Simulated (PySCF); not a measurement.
```xyz
17
charge 0, multiplicity 1
Zr   -0.2994   -0.4389   -1.5740
C     0.3591    0.5048    0.6229
C     1.2480    1.7043    0.6674
C    -1.0609    0.5105    0.5780
C    -1.5077   -0.8342    0.5320
C    -0.3725   -1.6763    0.5547
C     0.7797   -0.8512    0.6092
H     2.2179    1.4991    0.1926
H     1.4397    2.0016    1.7114
H     0.7872    2.5633    0.1584
H    -1.6917    1.3976    0.5809
H    -2.5440   -1.1645    0.4625
H    -0.3866   -2.7645    0.5139
H     1.8145   -1.1892    0.6345
H     1.5218   -0.4485   -1.9782
H    -1.1460    1.1572   -2.0399
H    -1.1876   -1.9716   -2.1661
```

Work out the structure from the coordinates.

The molecule is C6H10Zr. SMILES: `C[c-]12->[ZrH3+]345<-[cH]([cH]->3[cH]->41)[cH]->52`. Coordination, clear cases only: 1 C tetrahedral.

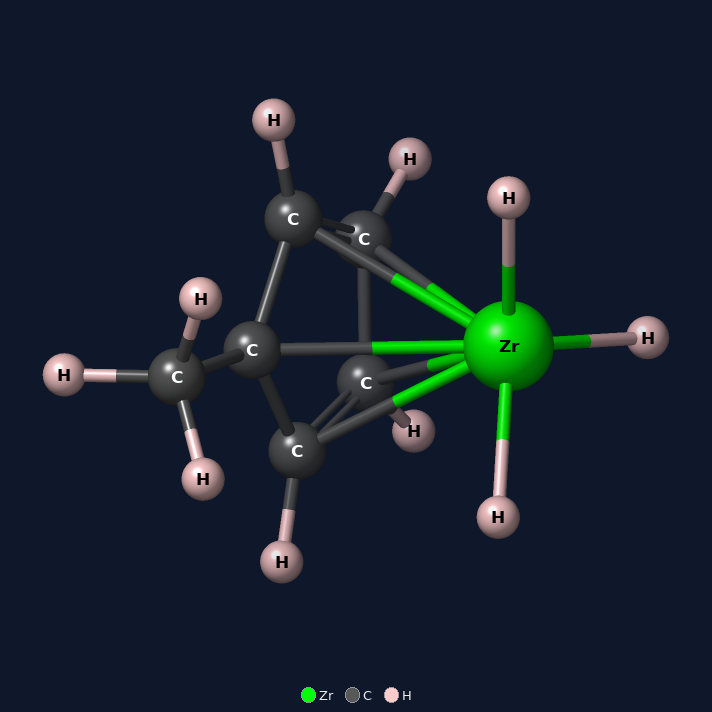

(Drawn from a calculation with PySCF.)

Run time: the TDDFT wB97X-D/def2-SVPD run behind this (17 atoms in its input) took 68 s (wall time) on one thread of Arm Neoverse V1, with a peak memory of 1.2 GiB. The host was shared, so the time is rough.
